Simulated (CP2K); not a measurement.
# BNH5O− (SMILES N[BH2-]O) at MNDO

Aim: the vertical singlet–triplet gap of BNH5O− at MNDO, from 2 runs. 

Program for the calculation: CP2K 2026.2.

2 further runs of the same task are left out: 1 that didn't finish, 1 set aside as unsound or not needed.

### Step 1. The structure to begin with

The species is BNH5O− (8 atoms), meant as a singlet with charge -1. As SMILES, `N[BH2-]O`. The coordinates come from a GFN2-xTB relaxation. This is one conformer, not always the lowest.

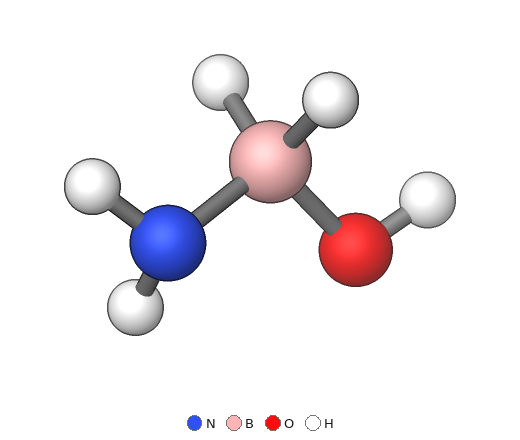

Viewed from a chosen angle; nitrogen blue, boron pink, oxygen red, hydrogen white.

### Step 2. The energy at MNDO

Contents of mol.inp:

```
&FORCE_EVAL
  METHOD QUICKSTEP
  &DFT
    CHARGE -1
    &QS
      METHOD MNDO
      EPS_DEFAULT 1.0E-10
      &SE
        &COULOMB
          CUTOFF [angstrom] 50
          RC_RANGE [angstrom] 0
        &END COULOMB
        &EXCHANGE
          CUTOFF [angstrom] 50
          RC_RANGE [angstrom] 0
        &END EXCHANGE
      &END SE
    &END QS
    &POISSON
      PERIODIC NONE
      POISSON_SOLVER ANALYTIC
    &END POISSON
    &SCF
      SCF_GUESS ATOMIC
      EPS_SCF 1.0E-07
      MAX_SCF 80
      ADDED_MOS 4
      &DIAGONALIZATION
        ALGORITHM STANDARD
      &END DIAGONALIZATION
      &MIXING
        METHOD DIRECT_P_MIXING
        ALPHA 0.4
      &END MIXING
    &END SCF
    ! extra output
    &PRINT
      &MOMENTS
        PERIODIC F
        REFERENCE COM
        MAX_MOMENT 1
      &END MOMENTS
      &MO ON
        ENERGIES T
        OCCUPATION_NUMBERS T
        NDIGITS 6
        &EACH
          QS_SCF 0
        &END EACH
        ADD_LAST NUMERIC
      &END MO
      &HIRSHFELD OFF
      &END HIRSHFELD
    &END PRINT
  &END DFT
  ! structure
  &SUBSYS
    ! box in angstrom
    &CELL
      ABC 18.6 18.7 18
      PERIODIC NONE
    &END CELL
    &COORD
      UNIT bohr
      N     -2.1124303     0.8796864    -0.5686564
      B      0.6146901     0.2399574     0.2746906
      O      0.6312252    -2.4284870     1.2218213
      H     -2.7597560    -0.6063942    -1.5979524
      H     -2.0505796     2.3685638    -1.7836180
      H      1.2864122     1.7445385     1.9459455
      H      2.1723158     0.4427439    -1.5522399
      H      2.2181227    -2.6406088     2.0600093
    &END COORD
    &TOPOLOGY
      &CENTER_COORDINATES
      &END CENTER_COORDINATES
    &END TOPOLOGY
  &END SUBSYS
&END FORCE_EVAL

&GLOBAL
  PROJECT mol
  RUN_TYPE ENERGY
  PRINT_LEVEL MEDIUM
&END GLOBAL
```

Command:

```console
$ OMP_NUM_THREADS=1 cp2k.psmp -i mol.inp > mol.out 2>&1
```

Output:

```text
CP2K| version string:                                       CP2K version 2026.2
[...]
 GLOBAL| Method name                                                        CP2K
[...]
 GLOBAL| Run type                                                         ENERGY
[...]
                             - Atoms:                                          8
[...]
                             - Spherical basis functions:                     17
[...]
 Number of electrons:                                                         20
[...]
     1 P_Mix/Diag. 0.40E+00    0.0     0.77669924       -19.4957579894 -1.95E+01
[...]
    18 DIIS/Diag.  0.60E-07    0.0     0.00000007       -24.7571890038 -8.17E-14
  *** SCF run converged in    18 steps ***
  Core-core repulsion energy [eV]:                            966.10963973753121
  Core Hamiltonian energy [eV]:                             -1099.32098341260053
  Two-electron integral energy [eV]:                        -1080.93205903326771
  Electronic energy [eV]:                                   -1639.78701292923438
  Total energy [eV]:                                         -673.67737319170317
  Atomic reference energy [eV]:                               668.94619324999940
  Heat of formation [kcal/mol]:                              -109.10360999123920
[...]
 SE_DIPOLE| Moment [Debye]          0.39225696       1.19595330       0.62142742
 SE_DIPOLE| Derivative [a.u.]       0.00000000       0.00000000       0.00000000
 ENERGY| Total FORCE_EVAL ( QS ) energy [hartree]            -24.757189003799514
[...]
```

Wall time 0.28 s (1 thread of Arm Neoverse V1, shared host).

### Step 3. The triplet

Contents of job.inp:

```
&GLOBAL
   PROJECT_NAME job
   RUN_TYPE ENERGY
   PRINT_LEVEL MEDIUM
&END GLOBAL

&FORCE_EVAL
   METHOD Quickstep
   &DFT
      CHARGE -1
      MULTIPLICITY 3
      LSD T
      # Quickstep
      &QS
         METHOD MNDO
         EPS_DEFAULT 1.0E-10
         &SE
            &COULOMB
               CUTOFF [angstrom] 50
               RC_RANGE [angstrom] 0
            &END COULOMB
            &EXCHANGE
               CUTOFF [angstrom] 50
               RC_RANGE [angstrom] 0
            &END EXCHANGE
         &END SE
      &END QS
      # isolated system
      &POISSON
         PERIODIC NONE
         POISSON_SOLVER ANALYTIC
      &END POISSON
      # SCF settings
      &SCF
         SCF_GUESS ATOMIC
         EPS_SCF 1.0E-07
         MAX_SCF 80
         ADDED_MOS 4
         &DIAGONALIZATION
            ALGORITHM STANDARD
         &END DIAGONALIZATION
         &MIXING
            METHOD DIRECT_P_MIXING
            ALPHA 0.4
         &END MIXING
      &END SCF
      # extra output
      &PRINT
         &MOMENTS
            PERIODIC F
            REFERENCE COM
            MAX_MOMENT 1
         &END MOMENTS
         &MO ON
            ENERGIES T
            OCCUPATION_NUMBERS T
            NDIGITS 6
            &EACH
               QS_SCF 0
            &END EACH
            ADD_LAST NUMERIC
         &END MO
         &HIRSHFELD OFF
         &END HIRSHFELD
      &END PRINT
   &END DFT
   # structure
   &SUBSYS
      &CELL
         ABC 18.6 18.7 18
         PERIODIC NONE
      &END CELL
      &COORD
         UNIT bohr
         N     -2.1124303     0.8796864    -0.5686564
         B      0.6146901     0.2399574     0.2746906
         O      0.6312252    -2.4284870     1.2218213
         H     -2.7597560    -0.6063942    -1.5979524
         H     -2.0505796     2.3685638    -1.7836180
         H      1.2864122     1.7445385     1.9459455
         H      2.1723158     0.4427439    -1.5522399
         H      2.2181227    -2.6406088     2.0600093
      &END COORD
      &TOPOLOGY
         &CENTER_COORDINATES
         &END CENTER_COORDINATES
      &END TOPOLOGY
   &END SUBSYS
&END FORCE_EVAL
```

Command:

```console
$ OMP_NUM_THREADS=1 cp2k.psmp job.inp > job.out
```

Output:

```text
CP2K| version string:                                       CP2K version 2026.2
[...]
 GLOBAL| Method name                                                        CP2K
[...]
 GLOBAL| Run type                                                         ENERGY
[...]
                             - Atoms:                                          8
[...]
                             - Spherical basis functions:                     17
[...]
 Number of electrons:                                                         11
[...]
     1 P_Mix/Diag. 0.40E+00    0.0     0.55861244       -19.4957579894 -1.95E+01
[...]
    46 DIIS/Diag.  0.98E-07    0.0     0.00000010       -24.5645070126 -1.81E-13
  *** SCF run converged in    46 steps ***
  Core-core repulsion energy [eV]:                            966.10963973753121
  Core Hamiltonian energy [eV]:                             -1095.29576635966578
  Two-electron integral energy [eV]:                        -1078.49620588753601
  Electronic energy [eV]:                                   -1634.54386930343389
  Total energy [eV]:                                         -668.43422956590257
  Atomic reference energy [eV]:                               668.94619324999940
  Heat of formation [kcal/mol]:                                11.80616396070880
[...]
 SE_DIPOLE| Moment [Debye]          1.03401455       1.62489095       0.65824272
 SE_DIPOLE| Derivative [a.u.]       0.00000000       0.00000000       0.00000000
 ENERGY| Total FORCE_EVAL ( QS ) energy [hartree]            -24.564507012562334
[...]
```

Run time: 0.36 s. Hardware: 1 thread of Arm Neoverse V1, shared host.

### Step 4. Summary of results

Level: MNDO.

```
                                        quantity            value
                           singlet: total energy     -24.75719 Eh
                            singlet: HOMO energy         -3.59 eV
                            singlet: LUMO energy          9.47 eV
                          singlet: HOMO–LUMO gap         13.06 eV
                      singlet: heat of formation  -109.1 kcal/mol
                           triplet: total energy     -24.56451 Eh
     triplet: HOMO energy (highest over α and β)          1.32 eV
      triplet: LUMO energy (lowest over α and β)          4.33 eV
                      triplet: heat of formation    11.8 kcal/mol
vertical energy of the triplet above the singlet         5.243 eV
```

What this shows: At this shape the triplet lies 5.24 eV (121 kcal/mol) above the singlet. For an anion a state so high probably lies above electron detachment. The HOMO (triplet) lies at positive energy, 1.32 eV: the electron is unbound at this level or held by a compact basis; values depend on the basis.
